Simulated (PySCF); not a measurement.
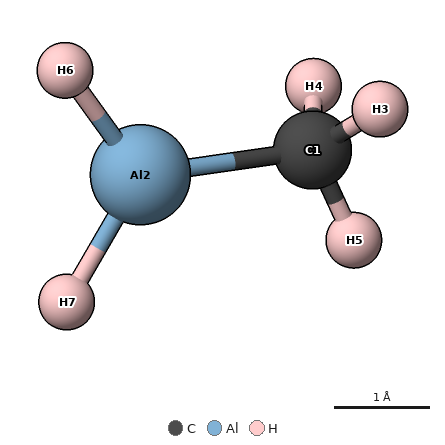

CH5Al, before the relaxation. The picture is a ball-and-stick view, seen at a tilt.

The start comes from GFN2-xTB.

Computed with PySCF 2.14.0, density-fitted response routines, PBE0-D3(BJ)/def2-SVP geometry optimisation, gas phase.

```xyz
7

C    -0.9155   -0.0147    0.0174
Al    1.0682    0.0276   -0.0260
H    -1.3722    0.5686   -0.7923
H    -1.3365    0.3850    0.9486
H    -1.2994   -1.0388   -0.0798
H     1.9106    1.3258   -0.1218
H     1.9481   -1.2487    0.0269
```

What does the optimiser find from here?

After 4 geometry steps the energy has fallen by 0.060 eV. Largest force component: 0.78 eV/Å at the start, 0.015 eV/Å at the end. The largest move after the best rigid fit is that of H6, 0.13 Å. Largest moves by element: H 0.13 Å, C 0.03 Å, Al 0.02 Å. Some distances before and after: Al2–H6 1.551 → 1.594 Å, C1–Al2 1.985 → 1.956 Å, C1–H4 1.097 → 1.105 Å, C1–H3 1.097 → 1.103 Å. Bond angles that change, for instance: H6–Al2–H7 112.5° → 118.7°, C1–Al2–H6 124.2° → 119.8°, Al2–C1–H4 113.2° → 109.7°. The run took about 8 core-seconds on a shared host.

The structure at the end:

```xyz
7

C    -0.8953   -0.0330    0.0033
Al    1.0597    0.0110   -0.0347
H    -1.3303    0.5860   -0.7997
H    -1.2591    0.4026    0.9515
H    -1.3153   -1.0474   -0.0766
H     1.8185    1.4103   -0.1110
H     1.9252   -1.3246    0.0402
```

The end point in the same view:

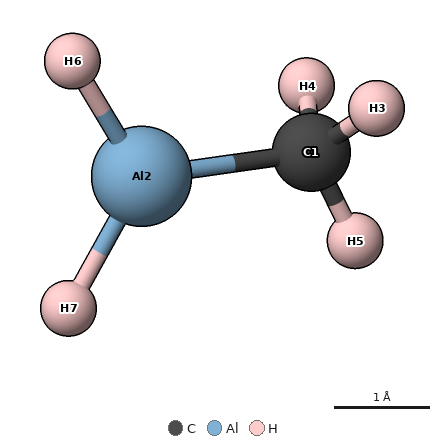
